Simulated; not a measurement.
# States layer by layer in PbTiO₃ (001), TiO₂ faces, 5 units

The density of states of PbTiO₃ (001), TiO₂ faces, 5 units, projected onto the atoms of each layer (PBEsol, 8 × 8 k-points in the plane). Symbols along the top name the layers, the dashed line is the valence edge. The brightest or darkest 1 % of values share one colour.

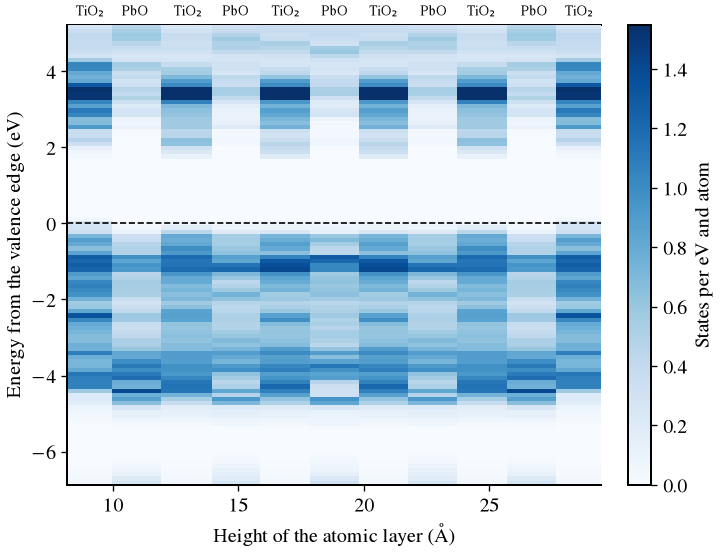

On this mesh of k-points the gap is 1.63 eV, and no layer has states in it. In the top 1 eV of the valence band the TiO₂ layers at 9.1, 13.0, 24.7 and 28.6 Å have the most states per atom (0.73 per eV), in the lowest 1 eV of the conduction band the TiO₂ layers at 13.0 and 24.7 Å (0.38). Only some of the empty bands were computed, so the map stops below the last of them and may lack states near its top. Spin–orbit coupling is left out.

Run time: 10 min on 4 threads of Arm Neoverse V1, shared host (relaxation of atoms and DOS, PBEsol, Ti6Pb5O17, 28 atoms, k-mesh 8×8×1, cutoff 420 eV).
